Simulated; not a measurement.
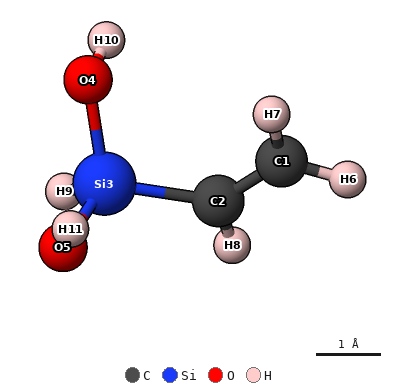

Starting structure of C$_{2}$H$_{6}$O$_{2}$Si (coarse preliminary run). A ball-and-stick model, seen at a tilt.

The start comes from a force field.

The calculation used an electronic-structure code, RKS PBE-D4/def2-SVP.

Input
```yaml
crystal:
  periodic: [false, false, false]
  atoms:
    - {symbol: C, position_ang: [0.088000, 0.815100, 1.607100]}
    - {symbol: C, position_ang: [-0.326800, -0.270900, 0.968700]}
    - {symbol: Si, position_ang: [-0.112900, -0.663300, -0.813900]}
    - {symbol: O, position_ang: [1.313500, 0.142000, -1.406900]}
    - {symbol: O, position_ang: [-1.383700, -0.223200, -1.723500]}
    - {symbol: H, position_ang: [-0.161500, 1.008600, 2.653400]}
    - {symbol: H, position_ang: [0.561600, 1.681200, 1.083600]}
    - {symbol: H, position_ang: [-0.784000, -1.037300, 1.518600]}
    - {symbol: H, position_ang: [0.154300, -2.096800, -0.907700]}
    - {symbol: H, position_ang: [2.085800, -0.117600, -0.974300]}
    - {symbol: H, position_ang: [-1.369000, 0.705300, -1.984500]}
basis:
  gaussian: {orbitals: def2-SVP}
hamiltonian: {xc: pbe, dispersion: d4}
relax: {f_tol: 0.03, max_steps: 200}
```

Q: Predict the outcome.

A: After 31 accepted moves (39 points after the start) the energy has fallen by 46.5 kJ/mol. The largest force component goes from 3.7 to 0.022 eV/Å. The line search rejected the trial steps at points 6, 11, 13, 16, 22, 25, 28, 36 of the run, counted from 0. The forces were under the threshold at step 14 (counted from 0), but the run went on from there. The atom that moves furthest after the best rigid fit is H10 (0.90 Å). By element the largest moves are H 0.90 Å, O 0.44 Å, C 0.22 Å, Si 0.20 Å. Among the contacts that change: Si3–O4 1.742 → 1.682 Å, Si3–O5 1.624 → 1.682 Å, C2–H8 1.048 → 1.106 Å, O4–H10 0.922 → 0.972 Å. Bond angles that change, for instance: O5–Si3–H9 111.9° → 102.6°, C2–Si3–H9 107.0° → 113.9°, O4–Si3–H9 106.4° → 111.7°. Among other motions, groups turn about Si3–O4 by about 110°, Si3–O5 by about 35°, C2–Si3 by about 30°. The run took roughly 2.1 core-minutes on a shared host.

The structure at the end:

```xyz
11

C     0.1330    0.7714    1.7221
C    -0.5067   -0.1519    0.9745
Si    0.0636   -0.6553   -0.7301
O     1.4149    0.3054   -1.0135
O    -1.1497   -0.4453   -1.8764
H    -0.2249    1.0708    2.7226
H     1.0497    1.2646    1.3566
H    -1.4198   -0.6236    1.3836
H     0.3848   -2.1150   -0.8570
H     1.9030    0.0958   -1.8281
H    -1.5824    0.4263   -1.8339
```

The end point in the same view:

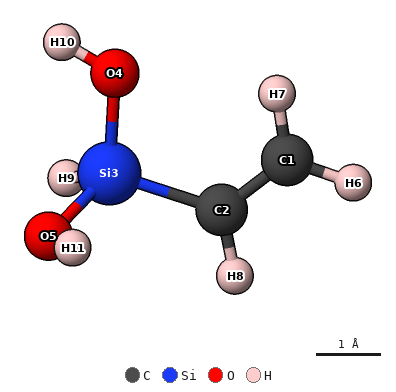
